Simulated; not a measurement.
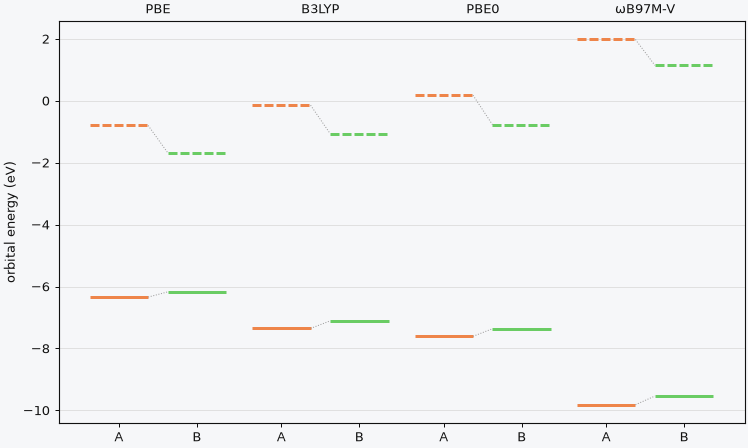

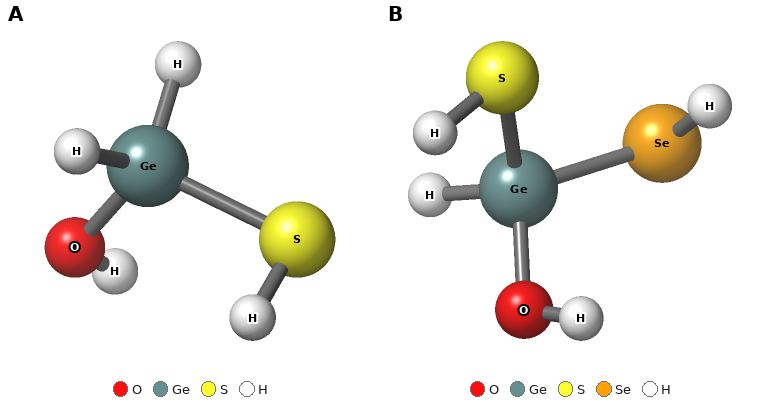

One change: A, GeH₄SO (SMILES [OH][GeH2][SH]), becomes B, GeH₄SeSO (SMILES [OH][Ge@@H]([SH])[SeH]). H on Ge is replaced by SeH. HOMO (solid) and LUMO (dashed) computed in def2-TZVPP at PBE0-D4/def2-TZVP geometries, both minima by their frequencies, gas phase. Empty levels above zero depend strongly on the basis.

What does the change do to HOMO and LUMO?

Answer. PBE: the HOMO rises by 0.17 eV, the LUMO falls by 0.88 eV, and the separation goes from 5.54 to 4.50 eV. B3LYP: the HOMO rises by 0.24 eV, the LUMO falls by 0.91 eV, and the separation goes from 7.21 to 6.05 eV. PBE0: the HOMO rises by 0.25 eV, the LUMO falls by 0.95 eV, and the separation goes from 7.79 to 6.59 eV. ωB97M-V: the HOMO rises by 0.28 eV, the LUMO falls by 0.83 eV, and the separation goes from 11.80 to 10.68 eV.

Do the functionals agree on the effect?

Answer. They agree on the direction for both levels; the HOMO shift lies between 0.17 and 0.28 eV and the LUMO shift between −0.95 and −0.83 eV, while the separations themselves differ by up to 6.3 eV between functionals.
